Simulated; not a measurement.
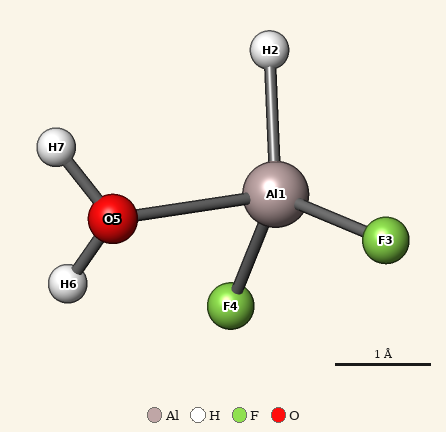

Figure 1. The starting structure (ball-and-stick view, seen at a tilt; atoms are numbered from 1 in the order of the input). Sticks mark near contacts.

# Nudged elastic band, with input and output: AlH₃OF₂

- system: AlH₃OF₂
- method: RKS B3LYP/def2-SVP

It belongs to a series of runs on one base structure; here: band between the two ends. Figures and captions count atoms from 1; the log counts them from 0 in places.

**Output**
```
Engine: dft, aarch64-unknown-linux-gnu
Functional definition: B3LYP
  parameter a0 = 0.2
  parameter ax = 0.72
  parameter ac = 0.81
  exchange = (1 - a0 - ax)*slater_x + ax*b88_x + a0*exact_x
  correlation = (1 - ac)*vwn_rpa_c + ac*lyp_c
744 factors; integrals over basis functions are off by at most 3.8e-4 eV
mean field evaluation 1: about -14117.7110 eV, gradient 6.3e1 eV
mean field evaluation 2: about -14109.0205 eV, gradient 9.9e1 eV
mean field evaluation 4: about -14123.9644 eV, gradient 3.3e0 eV
mean field evaluation 8: about -14123.9945 eV, gradient 3.4e-2 eV
mean field -14123.99448717 eV, -519.0472238163 hartree, gradient 8.2e-6 eV, S^2 0.000000; 0 other end points of the search recorded, 0 dependent functions left out
the calculation of the forces begins
reference -14123.99471759 eV, -519.0472322841 hartree; 21, 21 occupied and 54, 54 virtual orbitals, 744 factors
746 factors; integrals over basis functions are off by at most 4.9e-4 eV
mean field evaluation 16: about -14115.5979 eV, gradient 7.1e1 eV
mean field -14123.93311926 eV, -519.0449685871 hartree, gradient 3.0e-5 eV, S^2 0.000000; 0 other end points of the search recorded, 0 dependent functions left out
[... from here on the field's lines of each further geometry are left out, up to the last ...]
NEB iter   1: max|band force component| = 4.395e0 eV/Å  barrier→ = 2.4103 eV  barrier← = 2.3489 eV  Δτ_max = 0.1993 Å  (169 SCF iters)
NEB iter   2: max|band force component| = 2.249e0 eV/Å  barrier→ = 1.2256 eV  barrier← = 1.1642 eV  Δτ_max = 0.2000 Å  (149 SCF iters)
NEB iter   3: max|band force component| = 6.958e0 eV/Å  barrier→ = 0.9988 eV  barrier← = 0.9375 eV  Δτ_max = 0.0975 Å  (140 SCF iters)
NEB iter   4: max|band force component| = 8.191e-1 eV/Å  barrier→ = 0.8678 eV  barrier← = 0.8065 eV  Δτ_max = 0.0959 Å  (133 SCF iters)
NEB iter   5: max|band force component| = 8.312e-1 eV/Å  barrier→ = 0.7914 eV  barrier← = 0.7301 eV  CI = image 3  Δτ_max = 0.1991 Å  (130 SCF iters)
NEB iter   6: max|band force component| = 1.339e0 eV/Å  barrier→ = 0.9760 eV  barrier← = 0.9146 eV  CI = image 3  Δτ_max = 0.0921 Å  (138 SCF iters)
NEB iter   7: max|band force component| = 2.978e-1 eV/Å  barrier→ = 0.8949 eV  barrier← = 0.8335 eV  CI = image 3  Δτ_max = 0.0589 Å  (134 SCF iters)
NEB iter   8: max|band force component| = 1.318e-1 eV/Å  barrier→ = 0.8889 eV  barrier← = 0.8275 eV  CI = image 3  Δτ_max = 0.0153 Å  (131 SCF iters)
NEB iter   9: max|band force component| = 8.361e-2 eV/Å  barrier→ = 0.8858 eV  barrier← = 0.8245 eV  CI = image 3  Δτ_max = 0.0983 Å  (132 SCF iters)
NEB iter  10: max|band force component| = 2.720e-1 eV/Å  barrier→ = 0.8850 eV  barrier← = 0.8236 eV  CI = image 3  Δτ_max = 0.0498 Å  (129 SCF iters)
NEB iter  11: max|band force component| = 5.857e-2 eV/Å  barrier→ = 0.8846 eV  barrier← = 0.8232 eV  CI = image 3  Δτ_max = 0.0860 Å  (131 SCF iters)
NEB iter  12: max|band force component| = 1.293e-1 eV/Å  barrier→ = 0.8842 eV  barrier← = 0.8228 eV  CI = image 3  Δτ_max = 0.0423 Å  (135 SCF iters)
NEB iter  13: max|band force component| = 5.192e-2 eV/Å  barrier→ = 0.8841 eV  barrier← = 0.8227 eV  CI = image 3  Δτ_max = 0.0123 Å  (124 SCF iters)
the calculation of the forces begins
reference -14123.89386433 eV, -519.0435259950 hartree; 21, 21 occupied and 54, 54 virtual orbitals, 746 factors
745 factors; integrals over basis functions are off by at most 1.3e-3 eV
mean field -14123.11050608 eV, -519.0147381103 hartree, gradient 1.3e-5 eV, S^2 0.000000; 1 other end points of the search recorded, 0 dependent functions left out
the calculation of the forces begins
reference -14123.11073440 eV, -519.0147465010 hartree; 21, 21 occupied and 54, 54 virtual orbitals, 745 factors
NEB iter  14: max|band force component| = 3.316e-2 eV/Å  barrier→ = 0.8840 eV  barrier← = 0.8226 eV  CI = image 3  Δτ_max = 0.0000 Å  (243 SCF iters)
```

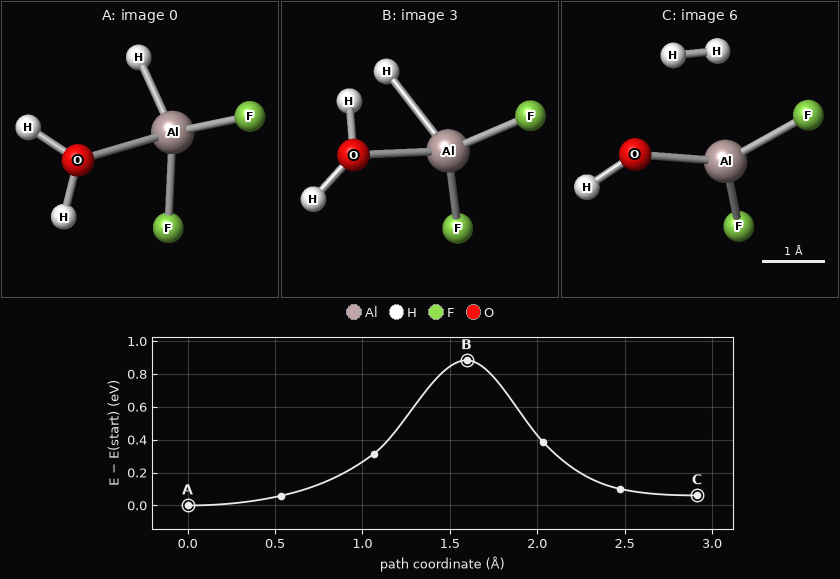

Figure 2. Images of the last band (counted from 0; ball-and-stick, seen at a tilt) above the energy along the path; the line is a cubic interpolation that uses the forces. The highest image is number 3, 0.884 eV above the start and 0.823 eV above the end (the climbing image); the end lies 0.061 eV above the start. The path is 2.91 Å long. The band converged in 14 iterations.

```
Total energy: -14123.11073440 eV, -519.0147465010 hartree
Atom 0 at     0.052293    -0.248003    -0.065652 Å, force     0.022266     0.000327     0.001229 eV/Å
Atom 1 at     0.005728    -0.047449     1.675170 Å, force    -0.003851    -0.016674    -0.008271 eV/Å
Atom 2 at     1.461615     0.317988    -0.729244 Å, force    -0.010279    -0.000422     0.001231 eV/Å
Atom 3 at    -1.400001     0.131131    -0.776378 Å, force    -0.001392    -0.003307     0.000351 eV/Å
Atom 4 at     0.115968    -1.946505     0.601745 Å, force    -0.011603     0.023352     0.005488 eV/Å
Atom 5 at    -0.557012    -2.635570     0.500791 Å, force    -0.001294    -0.006898    -0.000745 eV/Å
Atom 6 at    -0.007291    -1.096693     1.517568 Å, force     0.006153     0.003622     0.000718 eV/Å
Dipole moment:    -0.252807    -0.542654     0.382215 e Å
this run last wrote the band of iteration 14 to [file]
```

**The last band as extended XYZ (Å, eV, eV/Å)**
```
7
Properties=species:S:1:pos:R:3:forces:R:3 image=0 energy=-14123.99449
Al    0.0679    0.0282    0.1394    0.0031   0.0052   0.0183
H    -0.0404    0.7785    1.5209    0.0007   0.0051  -0.0051
F     1.4586    0.2110   -0.7682    0.0010   0.0004  -0.0023
F    -1.3367   -0.2702   -0.7455   -0.0018  -0.0029  -0.0040
O     0.1078   -1.8831    0.6854   -0.0032  -0.0075  -0.0037
H    -0.6752   -2.2799    0.2641   -0.0028  -0.0046  -0.0017
H     0.0894   -2.1096    1.6280    0.0030   0.0044  -0.0015
7
Properties=species:S:1:pos:R:3:forces:R:3 image=1 energy=-14123.93580
Al    0.0495    0.0052    0.0858    0.0011   0.0321   0.0297
H    -0.0012    0.5263    1.5784    0.0043   0.1515  -0.0156
F     1.4468    0.2299   -0.8012   -0.0079  -0.0268  -0.0100
F    -1.3725   -0.0588   -0.8006    0.0064  -0.0532   0.0107
O     0.1071   -1.8899    0.6745   -0.0100   0.0110   0.0112
H    -0.5643   -2.5116    0.3482   -0.0027   0.0467  -0.0730
H     0.0059   -1.8262    1.6389    0.0089  -0.1613   0.0471
7
Properties=species:S:1:pos:R:3:forces:R:3 image=2 energy=-14123.68084
Al    0.0503   -0.0664    0.0256    0.0076   0.2952   0.1440
H     0.0000    0.2072    1.6130    0.0012   0.3902  -0.0975
F     1.4633    0.2875   -0.7801   -0.0029  -0.0503  -0.0782
F    -1.3869    0.0672   -0.8137    0.0160  -0.0908  -0.0467
O     0.1195   -1.9236    0.6485    0.0016   0.0493   0.0723
H    -0.5604   -2.6003    0.4962   -0.0183   0.0538  -0.0170
H    -0.0144   -1.4966    1.5344   -0.0052  -0.6474   0.0230
7
Properties=species:S:1:pos:R:3:forces:R:3 image=3 energy=-14123.11051
Al    0.0523   -0.2480   -0.0657    0.0223   0.0003   0.0012
H     0.0057   -0.0474    1.6752   -0.0039  -0.0167  -0.0083
F     1.4616    0.3180   -0.7292   -0.0103  -0.0004   0.0012
F    -1.4000    0.1311   -0.7764   -0.0014  -0.0033   0.0004
O     0.1160   -1.9465    0.6017   -0.0116   0.0234   0.0055
H    -0.5570   -2.6356    0.5008   -0.0013  -0.0069  -0.0007
H    -0.0073   -1.0967    1.5176    0.0062   0.0036   0.0007
7
Properties=species:S:1:pos:R:3:forces:R:3 image=4 energy=-14123.60978
Al    0.0478   -0.4136   -0.1699    0.0109  -0.5002  -0.2970
H     0.0026   -0.0567    1.7818   -0.0090   0.0768   0.2614
F     1.4401    0.3413   -0.6527   -0.0515   0.0222   0.1456
F    -1.4001    0.1785   -0.7197    0.0025   0.0669   0.0993
O     0.1417   -2.0381    0.4096    0.0437  -0.2465  -0.4556
H    -0.5713   -2.6821    0.4131   -0.0377  -0.1208  -0.1536
H     0.0105   -0.8544    1.6619    0.0411   0.7017   0.3999
7
Properties=species:S:1:pos:R:3:forces:R:3 image=5 energy=-14123.89364
Al    0.0461   -0.5258   -0.2460   -0.0069  -0.0785  -0.0554
H     0.0028    0.0875    1.8656   -0.0017   0.0954   0.0432
F     1.4241    0.3274   -0.5779   -0.0040  -0.0183   0.0415
F    -1.4031    0.1755   -0.6440    0.0038  -0.0021   0.0402
O     0.1617   -2.1606    0.1977   -0.0067  -0.0539  -0.1100
H    -0.5919   -2.7487    0.2998    0.0041  -0.0505  -0.0566
H     0.0316   -0.6804    1.8289    0.0114   0.1079   0.0973
7
Properties=species:S:1:pos:R:3:forces:R:3 image=6 energy=-14123.93312
Al    0.0218   -0.5922   -0.2239   -0.0086   0.0045  -0.0064
H     0.1247    0.2551    1.8269    0.0023  -0.0054   0.0031
F     1.3994    0.2907   -0.4725    0.0061  -0.0010   0.0014
F    -1.4263    0.1316   -0.5840   -0.0026  -0.0012   0.0043
O     0.1364   -2.2434    0.1169   -0.0001  -0.0135   0.0082
H    -0.5855   -2.8774    0.1021    0.0055   0.0089  -0.0053
H     0.0008   -0.4895    1.9585   -0.0026   0.0078  -0.0053
```

The run was set up as follows.

**Input**
```yaml
crystal:
  periodic: [false, false, false]
  atoms:
    - { symbol: Al, position_ang: [0.067916, 0.028175, 0.139371] }
    - { symbol: H, position_ang: [-0.040431, 0.778545, 1.520864] }
    - { symbol: F, position_ang: [1.458566, 0.211028, -0.768248] }
    - { symbol: F, position_ang: [-1.336712, -0.270172, -0.745549] }
    - { symbol: O, position_ang: [0.107772, -1.883147, 0.685436] }
    - { symbol: H, position_ang: [-0.675211, -2.279899, 0.264098] }
    - { symbol: H, position_ang: [0.0894, -2.109631, 1.628029] }
basis:
  gaussian: { orbitals: def2-SVP }
hamiltonian:
  xc: b3lyp
neb:
  order_check: false
  images: 5
  f_tol: 0.05
  max_iterations: 60
  final_atoms:
    - { symbol: Al, position_ang: [0.02183329, -0.59218679, -0.22387868] }
    - { symbol: H, position_ang: [0.12473156, 0.25514237, 1.82685103] }
    - { symbol: F, position_ang: [1.39936564, 0.29068136, -0.4724673] }
    - { symbol: F, position_ang: [-1.4262761, 0.1316103, -0.58399294] }
    - { symbol: O, position_ang: [0.13636407, -2.24342822, 0.11688134] }
    - { symbol: H, position_ang: [-0.58550576, -2.87737442, 0.10213419] }
    - { symbol: H, position_ang: [0.00078729, -0.48954559, 1.95847337] }
  initial_path:
    images:
      - { positions_ang: [[0.067916, 0.028175, 0.139371], [-0.040431, 0.778545, 1.520864], [1.458566, 0.211028, -0.768248], [-1.336712, -0.270172, -0.745549], [0.107772, -1.883147, 0.685436], [-0.675211, -2.279899, 0.264098], [0.0894, -2.109631, 1.628029]] }
      - { positions_ang: [[0.04335995, 0.01848251, 0.09208975], [-0.02671636, 0.52061032, 1.64974533], [1.4573294, 0.14228783, -0.79631271], [-1.38183495, -0.18398328, -0.77786143], [0.10332931, -1.91224386, 0.67659537], [-0.60038934, -2.37323616, 0.19149701], [0.07622199, -1.73701835, 1.68824768]] }
      - { positions_ang: [[0.01880391, 0.00879002, 0.0448085], [-0.01300172, 0.26267564, 1.77862665], [1.45609279, 0.07354766, -0.82437742], [-1.42695791, -0.09779457, -0.81017386], [0.09888663, -1.94134073, 0.66775475], [-0.52556768, -2.46657333, 0.11889602], [0.06304399, -1.3644057, 1.74846636]] }
      - { positions_ang: [[-0.00575214, -0.00090247, -0.00247274], [0.00071293, 0.00474096, 1.90750798], [1.45485619, 0.0048075, -0.85244213], [-1.47208086, -0.01160585, -0.84248629], [0.09444394, -1.97043759, 0.65891412], [-0.45074603, -2.55991049, 0.04629503], [0.04986598, -0.99179305, 1.80868504]] }
      - { positions_ang: [[0.003443, -0.19799725, -0.07627472], [0.04205247, 0.0882081, 1.88062233], [1.43635934, 0.10009878, -0.72578386], [-1.45681261, 0.03613287, -0.75632184], [0.10841732, -2.06143447, 0.47823653], [-0.49566594, -2.6657318, 0.06490808], [0.03350642, -0.82437723, 1.85861448]] }
      - { positions_ang: [[0.01263815, -0.39509202, -0.1500767], [0.08339202, 0.17167523, 1.85373668], [1.41786249, 0.19539007, -0.59912558], [-1.44154435, 0.08387159, -0.67015739], [0.1223907, -2.15243135, 0.29755893], [-0.54058585, -2.77155311, 0.08352113], [0.01714685, -0.65696141, 1.90854393]] }
      - { positions_ang: [[0.02183329, -0.59218679, -0.22387868], [0.12473156, 0.25514237, 1.82685103], [1.39936564, 0.29068136, -0.4724673], [-1.4262761, 0.1316103, -0.58399294], [0.13636407, -2.24342822, 0.11688134], [-0.58550576, -2.87737442, 0.10213419], [0.00078729, -0.48954559, 1.95847337]] }
```

Command:
```bash
dft run input.yaml --threads 1 --pin off --max-ram 2048MiB --backend cpu --events-out ev --progress --plain --runs-dir out
```

**Summary**

```csv
quantity,value
outcome,converged
"highest image above the start",0.884 eV
"highest image above the end",0.823 eV
hardware,"1 thread of Arm Neoverse V2, 24 GiB of memory available, shared host"
wall time,2.6 min
peak memory,0.14 GiB
```

**Remarks**

Whether the highest image is a saddle point, and of what order, was not checked.
